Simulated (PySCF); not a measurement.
**Run report: GaH₂SOF, property calculation**

- system: GaH₂SOF, SMILES [OH][Ga]([F])[SH]
- method: M06-2X/aug-cc-pVDZ, RKS (PySCF 2.14.0)

The geometry comes from this level: PBE0-D4/def2-TZVP.

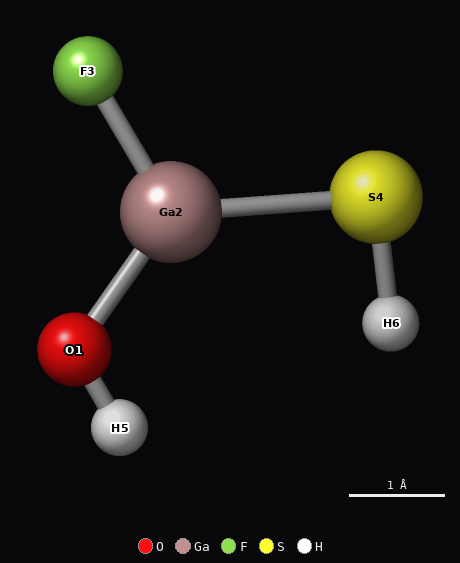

Figure 1. The input geometry (ball-and-stick view, seen at a tilt; atoms are numbered from 1 in the order of the input). Sticks mark near contacts. Bond lengths as drawn: F–Ga 1.74 Å, Ga–O 1.77 Å, Ga–S 2.18 Å, H–O 0.96 Å and H–S 1.34 Å.

### Input (run.py)
```python
import numpy
from pyscf import gto, scf, dft, lo

mol = gto.M(
    atom='''
O      1.077100    -0.243800    -1.220400
Ga     0.325400    -0.426500     0.370600
F      1.149900    -1.539900     1.425000
S     -1.460000     0.544100     1.159300
H      0.625600     0.364900    -1.808800
H     -1.676000     1.237100     0.028100
''',
    basis='aug-cc-pvdz',
    verbose=3,
    spin=0,
    max_memory=1860,
    charge=0,
)

mf = dft.RKS(mol, xc='m06-2x')
mf.grids.level = 4
mf.conv_tol = 1e-08
mf.kernel()

energy = mf.e_tot
print('Final energy', energy)
mf.analyze()
quad = mf.quad_moment()
occ = mf.mo_coeff[:, mf.mo_occ > 0]
iaos = lo.vec_lowdin(lo.iao.iao(mol, occ), mf.get_ovlp())
c = iaos.T @ mf.get_ovlp() @ occ
pop_iao, q_iao = scf.hf.mulliken_pop(lo.iao.reference_mol(mol), (c * mf.mo_occ[mf.mo_occ > 0]) @ c.T, numpy.eye(c.shape[0]), verbose=0)
print('IAO charges', numpy.round(q_iao, 4))
```

Launch command:
```bash
OMP_NUM_THREADS=1 python run.py
```

### Output
```
converged SCF energy = -2499.35144215611
Final energy -2499.3514421561104
**** MO energy ****
MO #1   energy= -374.833146275583  occ= 2
MO #2   energy= -89.9482902192048  occ= 2
MO #3   energy= -46.709722922782   occ= 2
MO #4   energy= -41.4683242750681  occ= 2
MO #5   energy= -41.4650295749698  occ= 2
MO #6   energy= -41.4644167706473  occ= 2
MO #7   energy= -25.2277967410723  occ= 2
MO #8   energy= -19.660853734717   occ= 2
MO #9   energy= -8.29335104445011  occ= 2
MO #10  energy= -6.21110469939385  occ= 2
MO #11  energy= -6.20921362462691  occ= 2
MO #12  energy= -6.20578607763493  occ= 2
MO #13  energy= -5.83230345345293  occ= 2
MO #14  energy= -4.10803836089427  occ= 2
MO #15  energy= -4.10145353965602  occ= 2
MO #16  energy= -4.1000008042296   occ= 2
MO #17  energy= -1.28649640184835  occ= 2
MO #18  energy= -1.13858168621786  occ= 2
MO #19  energy= -1.06652839309253  occ= 2
MO #20  energy= -1.06493154164119  occ= 2
MO #21  energy= -1.0639314523549   occ= 2
MO #22  energy= -1.05609974454479  occ= 2
MO #23  energy= -1.04146793473354  occ= 2
MO #24  energy= -0.833822186121598 occ= 2
MO #25  energy= -0.598126575208215 occ= 2
MO #26  energy= -0.536199526256741 occ= 2
MO #27  energy= -0.491777696701199 occ= 2
MO #28  energy= -0.488018962456438 occ= 2
MO #29  energy= -0.475404368709065 occ= 2
MO #30  energy= -0.466458452844177 occ= 2
MO #31  energy= -0.418272705882749 occ= 2
MO #32  energy= -0.393690264856524 occ= 2
MO #33  energy= -0.347751706660134 occ= 2
MO #34  energy= -0.0381269850934158 occ= 0
MO #35  energy= -0.00579169170173799 occ= 0
MO #36  energy= 0.000453649431672254 occ= 0
MO #37  energy= 0.00629865950216679 occ= 0
MO #38  energy= 0.0220211137808265 occ= 0
MO #39  energy= 0.0235705876878313 occ= 0
MO #40  energy= 0.03551519569554   occ= 0
MO #41  energy= 0.0513347155371034 occ= 0
MO #42  energy= 0.0543626571877361 occ= 0
MO #43  energy= 0.0752664497174029 occ= 0
MO #44  energy= 0.0852493856264792 occ= 0
MO #45  energy= 0.0852718575445645 occ= 0
MO #46  energy= 0.09552617055187   occ= 0
MO #47  energy= 0.119315899139359  occ= 0
MO #48  energy= 0.123622359710994  occ= 0
MO #49  energy= 0.14127419246751   occ= 0
MO #50  energy= 0.151412514809667  occ= 0
MO #51  energy= 0.157404302858575  occ= 0
MO #52  energy= 0.16975680182509   occ= 0
MO #53  energy= 0.175590343439779  occ= 0
MO #54  energy= 0.194391855357708  occ= 0
MO #55  energy= 0.206826791492876  occ= 0
MO #56  energy= 0.229834491288443  occ= 0
MO #57  energy= 0.243308874288877  occ= 0
MO #58  energy= 0.254303310639826  occ= 0
MO #59  energy= 0.277047411138885  occ= 0
MO #60  energy= 0.295009597514734  occ= 0
MO #61  energy= 0.300306409272876  occ= 0
MO #62  energy= 0.30857088898154   occ= 0
MO #63  energy= 0.321176272137063  occ= 0
MO #64  energy= 0.339862817473072  occ= 0
MO #65  energy= 0.346773096533158  occ= 0
MO #66  energy= 0.364906810673875  occ= 0
MO #67  energy= 0.367709165499775  occ= 0
MO #68  energy= 0.381223860041703  occ= 0
MO #69  energy= 0.3998170015422    occ= 0
MO #70  energy= 0.420596311609869  occ= 0
MO #71  energy= 0.443300274677513  occ= 0
MO #72  energy= 0.469251063075934  occ= 0
MO #73  energy= 0.486599426681187  occ= 0
MO #74  energy= 0.489548971014111  occ= 0
MO #75  energy= 0.520639457690106  occ= 0
MO #76  energy= 0.527759842318988  occ= 0
MO #77  energy= 0.548883436391091  occ= 0
MO #78  energy= 0.568879445591642  occ= 0
MO #79  energy= 0.570233445146852  occ= 0
MO #80  energy= 0.640208441675495  occ= 0
MO #81  energy= 0.700999235876804  occ= 0
MO #82  energy= 0.725305730957088  occ= 0
MO #83  energy= 0.753598602877963  occ= 0
MO #84  energy= 0.781982207599973  occ= 0
MO #85  energy= 0.842251491548354  occ= 0
MO #86  energy= 0.874641540874126  occ= 0
MO #87  energy= 0.94684209617876   occ= 0
MO #88  energy= 0.9734847155899    occ= 0
MO #89  energy= 0.988243544042823  occ= 0
MO #90  energy= 1.0009558005192    occ= 0
MO #91  energy= 1.00911608559169   occ= 0
MO #92  energy= 1.0410177499794    occ= 0
MO #93  energy= 1.05182257964345   occ= 0
MO #94  energy= 1.06866227675843   occ= 0
MO #95  energy= 1.10929931060937   occ= 0
MO #96  energy= 1.1439661149976    occ= 0
MO #97  energy= 1.22121401220912   occ= 0
MO #98  energy= 1.2529049136301    occ= 0
MO #99  energy= 1.33627240352228   occ= 0
MO #100 energy= 1.3689040744659    occ= 0
MO #101 energy= 1.36919323932805   occ= 0
MO #102 energy= 1.41327641330073   occ= 0
MO #103 energy= 1.42451929026706   occ= 0
MO #104 energy= 1.51914002922511   occ= 0
MO #105 energy= 1.56622004546386   occ= 0
MO #106 energy= 1.56918021389757   occ= 0
MO #107 energy= 1.64091587264686   occ= 0
MO #108 energy= 1.73472092259704   occ= 0
MO #109 energy= 1.78783873860481   occ= 0
MO #110 energy= 1.8815722614551    occ= 0
MO #111 energy= 1.98563624481325   occ= 0
MO #112 energy= 2.0769606136522    occ= 0
MO #113 energy= 2.09105895443898   occ= 0
MO #114 energy= 2.11291928886099   occ= 0
MO #115 energy= 2.330588107432     occ= 0
MO #116 energy= 2.62538286439869   occ= 0
MO #117 energy= 2.68635990661051   occ= 0
MO #118 energy= 3.34749044637076   occ= 0
MO #119 energy= 3.38642367335154   occ= 0
MO #120 energy= 3.38918302652063   occ= 0
MO #121 energy= 3.45910529704497   occ= 0
MO #122 energy= 3.88433842502829   occ= 0
MO #123 energy= 4.56657835762273   occ= 0
MO #124 energy= 4.59512696570856   occ= 0
MO #125 energy= 4.63779179127093   occ= 0
MO #126 energy= 4.73290899120389   occ= 0
MO #127 energy= 4.74909917524661   occ= 0
 ** Mulliken atomic charges  **
charge of    0O =     -0.72280
charge of    1Ga =      1.08046
charge of    2F =     -0.53324
charge of    3S =     -0.27239
charge of    4H =      0.33933
charge of    5H =      0.10864
Dipole moment(X, Y, Z, Debye): -1.97400,  2.32268, -1.81357
Traceless quadrupole moment (Debye*A):

IAO charges [-0.7773  1.1567 -0.5528 -0.3034  0.3677  0.1091]
```

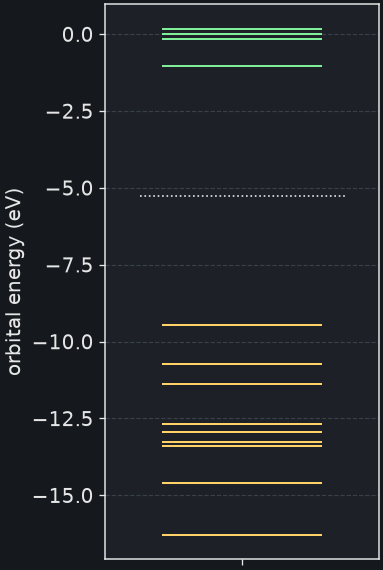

Figure 2. Orbital energies near the frontier; the dotted line parts filled from empty levels, and levels within 0.02 eV of each other stand side by side. Highest filled −9.46 eV, lowest empty −1.04 eV, 8.42 eV apart.

### Key numbers

```csv
quantity,value
outcome,converged
total energy,−2499.351442 hartree
basis functions,127
HOMO,−9.46 eV
LUMO,−1.04 eV
dipole moment,3.55 D
hardware,"1 thread of Intel Xeon @ 2.50GHz (Skylake/Cascade Lake), 189 GiB of memory available, shared host"
wall time,55 s
peak memory,0.76 GiB
```
